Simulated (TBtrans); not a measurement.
# What passes: C₆ chain between two Ta chains

The transmission of a C₆ chain between two Ta chains, at zero bias (PBE in SIESTA and TBtrans, DZP basis). The grey steps count the channels that the perfect lead has open at each energy, the most that could pass. Spin–orbit coupling is left out. Both spins are treated alike.

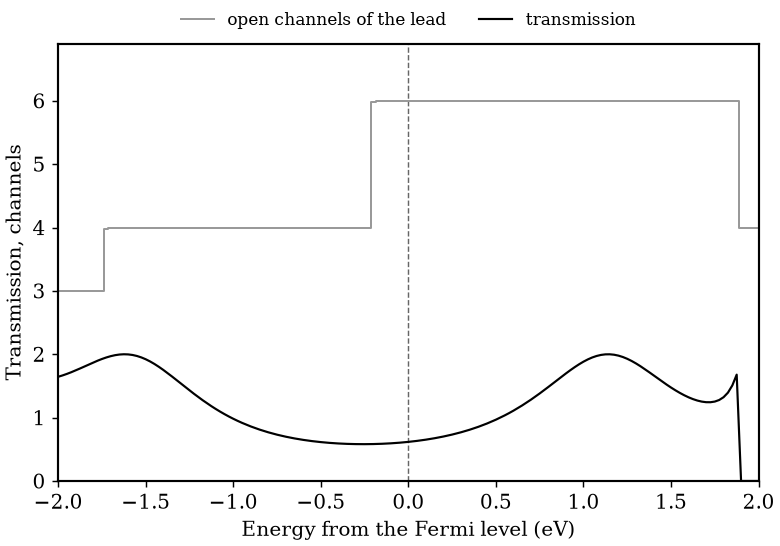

At the Fermi level the lead offers six channels for each spin, of which 0.617 gets through. That makes a conductance of 0.617 G₀ (G₀ = 2e²/h). The leads are straight, evenly spaced chains, which a free chain of such atoms needn't be.

Unless a measurement is named, the values are calculated.

Cost of the run (TBtrans, transmission, PBE, Ta2C, 18 atoms, k-mesh 1×1×2, basis DZP, transverse mesh 1×1): 3 s of wall time on 4 MPI ranks of Arm Neoverse V1, shared host. The earlier runs whose files it reads are not counted.
